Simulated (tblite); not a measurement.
C8H9FO2: geometry relaxation

System: C8H9FO2.
Method: GFN2-xTB geometry optimisation, gas phase (tblite 0.8.0).

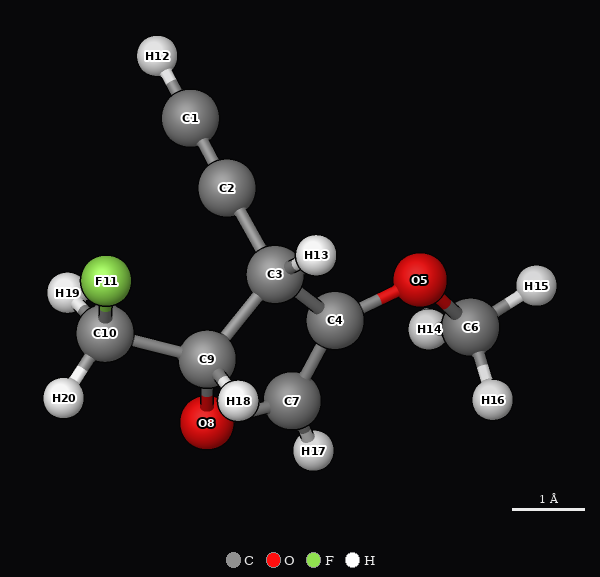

*The input geometry (ball-and-stick view, seen at a tilt; atoms are numbered from 1 in the order of the input).*

Bond lengths as drawn: C–C 1.19 to 1.54 Å, C–F 1.36 Å, C–H 1.06 to 1.11 Å and C–O 1.36 to 1.45 Å.

Input:
```
{"job": {"xc": "GFN2-xTB", "basis": "xTB", "kind": "relax"}, "charge": 0, "multiplicity": 1}
C     -0.042300     1.985000    -2.119600
C     -0.226400     1.427900    -1.081500
C     -0.417900     0.741400     0.225500
C      0.761800    -0.091300     0.536200
O      1.924800     0.494400     0.942600
C      3.017500    -0.382200     1.162900
C      0.453800    -1.379600     0.357800
O     -0.842700    -1.629300    -0.026300
C     -1.498500    -0.362600     0.222000
C     -2.668000    -0.165700    -0.734300
F     -3.341500     0.968300    -0.416100
H      0.101500     2.488700    -3.042900
H     -0.643200     1.480300     1.017400
H      3.293700    -0.923400     0.249000
H      3.879700     0.233200     1.466200
H      2.798000    -1.078700     1.991600
H      1.071800    -2.256800     0.449700
H     -1.923000    -0.432600     1.236800
H     -2.346600    -0.103600    -1.778100
H     -3.357800    -1.002700    -0.661900
```

The first line tells a small driver script what to run in tblite; the rest is the geometry in Å.

Command:
```bash
OMP_NUM_THREADS=1 python <driver script> task.json out
```

The program's output:
```
step      E/eV     max force
  0    -938.40476    1.462
  1    -938.44517    3.143
  2    -938.48037    1.311
  3    -938.50640    0.281
  4    -938.51494    0.246
  5    -938.52277    0.309
  6    -938.52523    0.185
  7    -938.52725    0.114
  8    -938.52911    0.097
  9    -938.53005    0.078
 10    -938.53137    0.104
 11    -938.53293    0.108
 12    -938.53530    0.123
 13    -938.53803    0.143
 14    -938.54051    0.135
 15    -938.54239    0.121
 16    -938.54407    0.106
 17    -938.54572    0.091
 18    -938.54726    0.090
 19    -938.54849    0.084
 20    -938.54948    0.074
 21    -938.55040    0.069
 22    -938.55130    0.076
 23    -938.55207    0.073
 24    -938.55269    0.063
 25    -938.55328    0.052
 26    -938.55389    0.052
 27    -938.55452    0.049
 28    -938.55512    0.060
 29    -938.55570    0.061
 30    -938.55627    0.055
 31    -938.55679    0.052
 32    -938.55724    0.049
 33    -938.55763    0.044
 34    -938.55801    0.045
 35    -938.55841    0.044
 36    -938.55885    0.044
 37    -938.55936    0.049
 38    -938.55996    0.053
 39    -938.56064    0.074
 40    -938.56147    0.090
 41    -938.56245    0.091
 42    -938.56351    0.076
 43    -938.56444    0.056
 44    -938.56509    0.052
 45    -938.56548    0.040
 46    -938.56578    0.035
 47    -938.56578    0.035
 48    -938.56592    0.042
 49    -938.56601    0.185
 50    -938.56628    0.042
 51    -938.56639    0.048
 52    -938.56666    0.049
 53    -938.56684    0.029
 54    -938.56697    0.027
 55    -938.56713    0.050
 56    -938.56733    0.057
 57    -938.56754    0.042
 58    -938.56772    0.031
 59    -938.56789    0.032
 60    -938.56807    0.038
 61    -938.56825    0.031
 62    -938.56841    0.028
 63    -938.56854    0.026
 64    -938.56865    0.024
 65    -938.56877    0.027
 66    -938.56890    0.032
 67    -938.56904    0.032
 68    -938.56918    0.028
 69    -938.56936    0.031
 70    -938.56959    0.035
 71    -938.56985    0.038
 72    -938.57009    0.034
 73    -938.57029    0.034
 74    -938.57049    0.034
 75    -938.57069    0.035
 76    -938.57087    0.030
 77    -938.57102    0.027
 78    -938.57117    0.030
 79    -938.57132    0.032
 80    -938.57150    0.032
 81    -938.57165    0.026
 82    -938.57178    0.024
 83    -938.57190    0.025
 84    -938.57200    0.029
 85    -938.57210    0.022
 86    -938.57222    0.025
 87    -938.57235    0.031
 88    -938.57251    0.030
 89    -938.57269    0.030
 90    -938.57287    0.036
 91    -938.57307    0.040
 92    -938.57335    0.041
 93    -938.57372    0.060
 94    -938.57409    0.054
 95    -938.57437    0.031
 96    -938.57456    0.031
 97    -938.57476    0.039
 98    -938.57499    0.050
 99    -938.57521    0.040
100    -938.57535    0.027
101    -938.57543    0.029
102    -938.57551    0.025
103    -938.57557    0.018
104    -938.57567    0.017
105    -938.57571    0.017
106    -938.57584    0.020
107    -938.57595    0.022
108    -938.57607    0.023
109    -938.57616    0.022
110    -938.57625    0.021
111    -938.57636    0.020
112    -938.57647    0.026
113    -938.57652    0.097
114    -938.57662    0.028
115    -938.57670    0.046
116    -938.57687    0.050
117    -938.57697    0.035
118    -938.57705    0.020
119    -938.57714    0.034
120    -938.57723    0.037
121    -938.57733    0.025
122    -938.57739    0.026
123    -938.57743    0.022
124    -938.57747    0.017
125    -938.57754    0.016
126    -938.57759    0.015
127    -938.57763    0.017
128    -938.57766    0.017
129    -938.57770    0.012
130    -938.57773    0.014
131    -938.57776    0.013
132    -938.57779    0.013
133    -938.57783    0.018
134    -938.57789    0.020
135    -938.57796    0.020
136    -938.57802    0.020
137    -938.57807    0.018
138    -938.57811    0.015
139    -938.57815    0.012
140    -938.57819    0.013
141    -938.57822    0.013
142    -938.57825    0.010
143    -938.57827    0.008
144    -938.57828    0.008
145    -938.57829    0.005
146    -938.57830    0.006
147    -938.57830    0.006
148    -938.57831    0.005
149    -938.57831    0.006
150    -938.57832    0.005
151    -938.57832    0.004
```

Trajectory as extended XYZ (Å, eV, eV/Å), 11 of the 12 frames kept, from step=0 to step=151:
```
20
Properties=species:S:1:pos:R:3:forces:R:3 step=0 energy=-938.40476
C    -0.0423    1.9850   -2.1196    0.0880   0.3630  -0.7120
C    -0.2264    1.4279   -1.0815   -0.2940  -0.5200   1.3340
C    -0.4179    0.7414    0.2255   -0.7420   1.0040  -0.7060
C     0.7618   -0.0913    0.5362    0.9840  -0.8880   0.3210
O     1.9248    0.4944    0.9426    0.1620  -0.2960  -0.0900
C     3.0175   -0.3822    1.1629    0.1530   0.2170   0.2620
C     0.4538   -1.3796    0.3578    0.7530  -0.2790   0.0190
O    -0.8427   -1.6293   -0.0263   -0.2230   1.1060   0.1650
C    -1.4985   -0.3626    0.2220   -0.4730  -0.4540  -0.0620
C    -2.6680   -0.1657   -0.7343    0.3560  -0.4040  -0.3950
F    -3.3415    0.9683   -0.4161   -0.1720   0.2970   0.0680
H     0.1015    2.4887   -3.0429   -0.0460  -0.2380   0.3890
H    -0.6432    1.4803    1.0174    0.1120  -0.0930  -0.4590
H     3.2937   -0.9234    0.2490   -0.1850  -0.0330   0.1690
H     3.8797    0.2332    1.4662   -0.4120  -0.0280  -0.1330
H     2.7980   -1.0787    1.9916    0.0030   0.0650  -0.3780
H     1.0718   -2.2568    0.4497   -0.0590   0.0710  -0.0200
H    -1.9230   -0.4326    1.2368    0.0320   0.0700   0.0420
H    -2.3466   -0.1036   -1.7781    0.1730   0.2360  -0.0040
H    -3.3578   -1.0027   -0.6619   -0.2100  -0.1960   0.1910
20
Properties=species:S:1:pos:R:3:forces:R:3 step=13 energy=-938.53803
C    -0.0686    1.9523   -2.0901    0.0030  -0.0510   0.0890
C    -0.2475    1.4026   -1.0422    0.0070   0.1360  -0.0430
C    -0.4291    0.7489    0.2412    0.0210   0.0190  -0.0100
C     0.7857   -0.1108    0.5449    0.0700  -0.0300   0.0250
O     1.9411    0.4873    0.9153   -0.0370   0.0870  -0.0250
C     3.0247   -0.3748    1.1566   -0.0090   0.0380   0.0090
C     0.4793   -1.3888    0.3398   -0.0370  -0.0610   0.0570
O    -0.8505   -1.5852    0.0073   -0.0510   0.0100  -0.0030
C    -1.5172   -0.3491    0.2473   -0.0460  -0.0240   0.0350
C    -2.6506   -0.1726   -0.7537    0.0050  -0.0330  -0.0460
F    -3.3675    0.9534   -0.4471    0.0030   0.0360  -0.0040
H     0.0917    2.4512   -2.9968   -0.0120   0.0010  -0.0780
H    -0.6125    1.5182    0.9981    0.0030  -0.1010  -0.0170
H     3.2898   -0.9346    0.2580    0.0450  -0.0340  -0.0730
H     3.8512    0.2639    1.4569    0.0580   0.0020   0.0000
H     2.7905   -1.0791    1.9584   -0.0020  -0.0580   0.0580
H     1.0571   -2.2909    0.4147   -0.0080   0.0690  -0.0280
H    -1.9553   -0.3971    1.2552   -0.0550   0.0150   0.0790
H    -2.2784   -0.0660   -1.7748    0.0620   0.0630  -0.0260
H    -3.3391   -1.0181   -0.6920   -0.0190  -0.0840   0.0010
20
Properties=species:S:1:pos:R:3:forces:R:3 step=27 energy=-938.55452
C    -0.0820    1.9328   -2.0694   -0.0200  -0.0030   0.0070
C    -0.2658    1.4354   -0.9964    0.0210  -0.0200   0.0060
C    -0.4317    0.7546    0.2776   -0.0230   0.0120  -0.0050
C     0.7866   -0.1153    0.5401   -0.0410  -0.0010   0.0050
O     1.9556    0.4852    0.8662   -0.0190  -0.0400  -0.0080
C     3.0369   -0.3760    1.1297    0.0140   0.0010  -0.0090
C     0.4561   -1.3915    0.3617    0.0000   0.0100   0.0420
O    -0.8879   -1.5834    0.0935    0.0170   0.0230  -0.0040
C    -1.5395   -0.3306    0.2815   -0.0010   0.0230  -0.0140
C    -2.6209   -0.1696   -0.7821    0.0010  -0.0140   0.0090
F    -3.4007    0.9196   -0.4884    0.0250  -0.0180  -0.0340
H     0.0585    2.3973   -3.0002   -0.0040   0.0080   0.0330
H    -0.5993    1.4958    1.0624    0.0260   0.0160  -0.0120
H     3.3226   -0.9404    0.2365   -0.0090   0.0030   0.0050
H     3.8582    0.2676    1.4377    0.0340  -0.0120  -0.0090
H     2.7971   -1.0784    1.9359   -0.0120   0.0160  -0.0320
H     1.0355   -2.2929    0.3955    0.0030   0.0020   0.0310
H    -2.0245   -0.3393    1.2716   -0.0080  -0.0210  -0.0380
H    -2.1848   -0.0133   -1.7737   -0.0250   0.0200   0.0370
H    -3.2752   -1.0468   -0.7828    0.0240  -0.0060  -0.0100
20
Properties=species:S:1:pos:R:3:forces:R:3 step=41 energy=-938.56245
C    -0.1058    1.9461   -2.0457   -0.0030   0.0400  -0.0110
C    -0.2626    1.4479   -0.9693   -0.0140  -0.0140   0.0170
C    -0.4321    0.7615    0.2994    0.0270  -0.0110   0.0180
C     0.7815   -0.1117    0.5705    0.0150  -0.0100  -0.0050
O     1.9660    0.4827    0.8499    0.0220   0.0120   0.0270
C     3.0478   -0.3888    1.0821   -0.0220   0.0010  -0.0070
C     0.4397   -1.3901    0.4431   -0.0350   0.0000  -0.0090
O    -0.9026   -1.5773    0.1711   -0.0370  -0.0450  -0.0010
C    -1.5504   -0.3139    0.2926    0.0000  -0.0170  -0.0180
C    -2.5850   -0.1769   -0.8207   -0.0410  -0.0150  -0.0080
F    -3.4370    0.8609   -0.5453    0.0290   0.0490   0.0150
H     0.0175    2.4246   -2.9710    0.0170   0.0070   0.0020
H    -0.5902    1.5002    1.0874   -0.0090   0.0430   0.0110
H     3.3023   -0.9507    0.1767   -0.0130   0.0050   0.0400
H     3.8889    0.2395    1.3744   -0.0470  -0.0210  -0.0270
H     2.8113   -1.0913    1.8889    0.0450   0.0040  -0.0270
H     1.0072   -2.2969    0.5180    0.0040   0.0180  -0.0010
H    -2.0886   -0.3033    1.2539    0.0310   0.0510  -0.0060
H    -2.1177    0.0297   -1.7867    0.0150  -0.0080  -0.0030
H    -3.1954   -1.0813   -0.8724    0.0140  -0.0900  -0.0050
20
Properties=species:S:1:pos:R:3:forces:R:3 step=54 energy=-938.56697
C    -0.1112    1.9782   -2.0344    0.0150  -0.0080   0.0210
C    -0.2589    1.4527   -0.9692    0.0080  -0.0070  -0.0080
C    -0.4310    0.7639    0.2987   -0.0080   0.0030   0.0010
C     0.7750   -0.1129    0.5878   -0.0020   0.0040  -0.0110
O     1.9616    0.4765    0.8680   -0.0080   0.0190  -0.0060
C     3.0460   -0.3981    1.0638    0.0000   0.0090  -0.0010
C     0.4273   -1.3917    0.4798    0.0050   0.0080  -0.0170
O    -0.9130   -1.5801    0.2023   -0.0030   0.0110   0.0080
C    -1.5526   -0.3097    0.2925   -0.0070   0.0030   0.0000
C    -2.5737   -0.1909   -0.8347   -0.0110  -0.0120   0.0040
F    -3.4412    0.8364   -0.5677    0.0060   0.0100  -0.0210
H     0.0179    2.4626   -2.9561    0.0020   0.0070   0.0150
H    -0.5946    1.5109    1.0797    0.0000  -0.0060   0.0090
H     3.2722   -0.9575    0.1513   -0.0070  -0.0140  -0.0120
H     3.8938    0.2295    1.3296    0.0200   0.0050  -0.0010
H     2.8391   -1.1037    1.8742    0.0120  -0.0090   0.0120
H     0.9972   -2.2954    0.5706   -0.0130  -0.0020   0.0010
H    -2.0998   -0.2727    1.2473    0.0000   0.0090   0.0000
H    -2.0955    0.0225   -1.7949   -0.0100  -0.0110   0.0120
H    -3.1639   -1.1098   -0.8914    0.0000  -0.0200  -0.0060
20
Properties=species:S:1:pos:R:3:forces:R:3 step=82 energy=-938.57178
C    -0.0606    2.0232   -1.9752   -0.0050  -0.0060  -0.0070
C    -0.2727    1.4682   -0.9367    0.0230  -0.0060   0.0010
C    -0.4529    0.7604    0.3187   -0.0160   0.0030   0.0040
C     0.7590   -0.1129    0.5894   -0.0060   0.0110   0.0070
O     1.9522    0.4835    0.8235    0.0060  -0.0090   0.0050
C     3.0391   -0.3892    1.0140    0.0120  -0.0060  -0.0020
C     0.4096   -1.3928    0.5077    0.0030   0.0010   0.0070
O    -0.9369   -1.5867    0.2696    0.0000   0.0040   0.0050
C    -1.5742   -0.3126    0.3115   -0.0130   0.0050   0.0000
C    -2.5598   -0.2277   -0.8502   -0.0040   0.0050  -0.0140
F    -3.4025    0.8379   -0.6729   -0.0100   0.0080  -0.0030
H     0.1100    2.5294   -2.8778   -0.0190   0.0100  -0.0060
H    -0.6133    1.4981    1.1095    0.0070   0.0010   0.0130
H     3.2113   -1.0047    0.1259   -0.0020  -0.0060  -0.0040
H     3.9064    0.2417    1.1965    0.0060   0.0120   0.0010
H     2.8705   -1.0435    1.8756    0.0070  -0.0060  -0.0040
H     0.9795   -2.2961    0.6000   -0.0010  -0.0060   0.0090
H    -2.1493   -0.2486    1.2473   -0.0050  -0.0080   0.0100
H    -2.0458   -0.0846   -1.8040    0.0130  -0.0010  -0.0200
H    -3.1749   -1.1322   -0.8754    0.0030  -0.0050  -0.0020
20
Properties=species:S:1:pos:R:3:forces:R:3 step=96 energy=-938.57456
C    -0.0788    2.0440   -1.9390   -0.0020   0.0140  -0.0080
C    -0.2716    1.4777   -0.9031   -0.0100   0.0060  -0.0230
C    -0.4591    0.7581    0.3429    0.0200   0.0060  -0.0010
C     0.7490   -0.1193    0.6196    0.0110  -0.0060  -0.0040
O     1.9501    0.4728    0.8237    0.0000   0.0110   0.0150
C     3.0481   -0.3945    0.9746    0.0010   0.0070   0.0000
C     0.3909   -1.3978    0.5631   -0.0180  -0.0020   0.0020
O    -0.9562   -1.5872    0.3225   -0.0210   0.0030   0.0220
C    -1.5872   -0.3085    0.3160    0.0060   0.0090   0.0040
C    -2.5291   -0.2382   -0.8855    0.0080  -0.0030   0.0090
F    -3.3605    0.8452   -0.7674    0.0120  -0.0120   0.0000
H     0.0759    2.5682   -2.8335    0.0010   0.0070  -0.0250
H    -0.6210    1.4924    1.1371    0.0010  -0.0170   0.0230
H     3.1783   -1.0281    0.0918   -0.0180   0.0020  -0.0010
H     3.9195    0.2458    1.0971    0.0040  -0.0050   0.0080
H     2.9305   -1.0309    1.8578   -0.0040  -0.0030  -0.0070
H     0.9538   -2.3025    0.6841   -0.0090   0.0040  -0.0160
H    -2.1981   -0.2235    1.2271    0.0040  -0.0110  -0.0030
H    -1.9808   -0.1297   -1.8256    0.0060  -0.0070   0.0190
H    -3.1586   -1.1332   -0.9062    0.0080  -0.0010  -0.0120
20
Properties=species:S:1:pos:R:3:forces:R:3 step=109 energy=-938.57616
C    -0.0934    2.0728   -1.9089    0.0010   0.0060   0.0000
C    -0.2800    1.4944   -0.8784   -0.0060  -0.0090  -0.0030
C    -0.4630    0.7609    0.3615   -0.0080   0.0040   0.0010
C     0.7414   -0.1222    0.6334   -0.0100   0.0080   0.0090
O     1.9451    0.4691    0.8234   -0.0030   0.0030  -0.0070
C     3.0452   -0.3998    0.9409   -0.0040   0.0040  -0.0070
C     0.3735   -1.3990    0.6040   -0.0030   0.0090   0.0040
O    -0.9780   -1.5828    0.3879    0.0040  -0.0060  -0.0050
C    -1.5976   -0.3001    0.3298    0.0040  -0.0030   0.0020
C    -2.4936   -0.2567   -0.9078    0.0070   0.0000   0.0000
F    -3.3167    0.8370   -0.8548   -0.0080   0.0070  -0.0020
H     0.0568    2.6050   -2.8003   -0.0030  -0.0020  -0.0010
H    -0.6166    1.4865    1.1659   -0.0090  -0.0040   0.0080
H     3.1293   -1.0446    0.0610    0.0180  -0.0120   0.0000
H     3.9227    0.2392    1.0158    0.0170  -0.0110   0.0070
H     2.9648   -1.0239    1.8369   -0.0110  -0.0020  -0.0090
H     0.9309   -2.3066    0.7293   -0.0060   0.0090  -0.0020
H    -2.2394   -0.1920    1.2158    0.0000   0.0060   0.0030
H    -1.9048   -0.1807   -1.8257    0.0060  -0.0020  -0.0110
H    -3.1317   -1.1455   -0.9326    0.0150  -0.0040   0.0100
20
Properties=species:S:1:pos:R:3:forces:R:3 step=123 energy=-938.57743
C    -0.1152    2.0942   -1.8871   -0.0010  -0.0070   0.0130
C    -0.2926    1.5145   -0.8556   -0.0060   0.0060  -0.0140
C    -0.4680    0.7738    0.3809   -0.0020  -0.0090  -0.0030
C     0.7384   -0.1113    0.6399    0.0030  -0.0010   0.0070
O     1.9524    0.4697    0.7981    0.0020   0.0010  -0.0020
C     3.0410   -0.4146    0.9136    0.0000  -0.0010  -0.0010
C     0.3654   -1.3869    0.6316   -0.0020  -0.0010  -0.0010
O    -0.9892   -1.5703    0.4434   -0.0060   0.0070  -0.0010
C    -1.6031   -0.2874    0.3435   -0.0080  -0.0010  -0.0050
C    -2.4597   -0.2731   -0.9232   -0.0060   0.0080  -0.0010
F    -3.2923    0.8149   -0.9223    0.0040  -0.0030   0.0020
H     0.0259    2.6241   -2.7812    0.0000   0.0090   0.0010
H    -0.6232    1.4928    1.1916    0.0190  -0.0120   0.0000
H     3.1160   -1.0616    0.0338    0.0070   0.0020   0.0060
H     3.9301    0.2086    0.9894   -0.0080  -0.0020   0.0010
H     2.9505   -1.0384    1.8090   -0.0040   0.0010  -0.0050
H     0.9209   -2.2957    0.7541    0.0060   0.0060   0.0080
H    -2.2714   -0.1621    1.2069    0.0040   0.0090  -0.0050
H    -1.8411   -0.2131   -1.8231   -0.0120  -0.0080   0.0040
H    -3.0899   -1.1675   -0.9465    0.0080  -0.0040  -0.0040
20
Properties=species:S:1:pos:R:3:forces:R:3 step=137 energy=-938.57807
C    -0.1279    2.1191   -1.8726   -0.0040   0.0140  -0.0060
C    -0.3012    1.5294   -0.8464    0.0000  -0.0090   0.0030
C    -0.4665    0.7765    0.3838    0.0020   0.0050  -0.0050
C     0.7382   -0.1125    0.6334   -0.0040  -0.0040   0.0000
O     1.9563    0.4652    0.7690   -0.0040  -0.0070   0.0000
C     3.0396   -0.4234    0.8960    0.0010  -0.0030   0.0020
C     0.3565   -1.3853    0.6542    0.0040   0.0040   0.0030
O    -1.0019   -1.5628    0.4871    0.0020   0.0130  -0.0040
C    -1.6067   -0.2789    0.3484    0.0000   0.0090   0.0060
C    -2.4409   -0.2876   -0.9337    0.0020  -0.0040   0.0040
F    -3.2798    0.7948   -0.9648   -0.0010  -0.0050   0.0070
H     0.0054    2.6621   -2.7602    0.0010   0.0000   0.0030
H    -0.6068    1.4880    1.2041   -0.0060   0.0000  -0.0060
H     3.1187   -1.0731    0.0187    0.0090  -0.0020   0.0020
H     3.9304    0.1960    0.9784    0.0010  -0.0010  -0.0040
H     2.9377   -1.0446    1.7916    0.0030   0.0000   0.0050
H     0.9085   -2.2940    0.7909    0.0010  -0.0040  -0.0030
H    -2.2914   -0.1320    1.1944   -0.0020   0.0030   0.0090
H    -1.8097   -0.2388   -1.8252    0.0010  -0.0090   0.0020
H    -3.0637   -1.1874   -0.9501   -0.0050   0.0020  -0.0170
20
Properties=species:S:1:pos:R:3:forces:R:3 step=151 energy=-938.57832
C    -0.1351    2.1385   -1.8639   -0.0020   0.0010   0.0000
C    -0.3046    1.5343   -0.8454   -0.0010   0.0000   0.0010
C    -0.4664    0.7776    0.3828    0.0000  -0.0010   0.0020
C     0.7369   -0.1144    0.6301    0.0030   0.0020   0.0000
O     1.9581    0.4597    0.7537    0.0030   0.0010   0.0000
C     3.0407   -0.4290    0.8879    0.0000  -0.0010   0.0010
C     0.3504   -1.3851    0.6665   -0.0010  -0.0030  -0.0030
O    -1.0098   -1.5583    0.5104   -0.0010  -0.0020  -0.0020
C    -1.6099   -0.2745    0.3523    0.0010  -0.0010   0.0000
C    -2.4325   -0.2970   -0.9376    0.0020  -0.0010   0.0000
F    -3.2731    0.7832   -0.9868   -0.0010   0.0010   0.0030
H    -0.0026    2.6887   -2.7470   -0.0020   0.0000  -0.0010
H    -0.6030    1.4886    1.2042    0.0000   0.0020   0.0000
H     3.1225   -1.0845    0.0152   -0.0020  -0.0020   0.0030
H     3.9314    0.1913    0.9667    0.0000  -0.0010  -0.0020
H     2.9388   -1.0441    1.7878   -0.0020   0.0030   0.0020
H     0.8996   -2.2952    0.8066    0.0000   0.0000   0.0000
H    -2.3009   -0.1161    1.1912    0.0000   0.0020  -0.0020
H    -1.7916   -0.2554   -1.8226    0.0000  -0.0010  -0.0030
H    -3.0540   -1.1977   -0.9552    0.0010   0.0010   0.0010
```

Summary:

| quantity | value |
| --- | --- |
| outcome | converged |
| total energy | −938.5783 eV |
| hardware | 1 CPU thread, shared host |
| wall time | 1.4 s |
| peak memory | 0.2 GiB |

Hardware used: one thread of AMD EPYC 7B13. The machine was shared with other jobs.
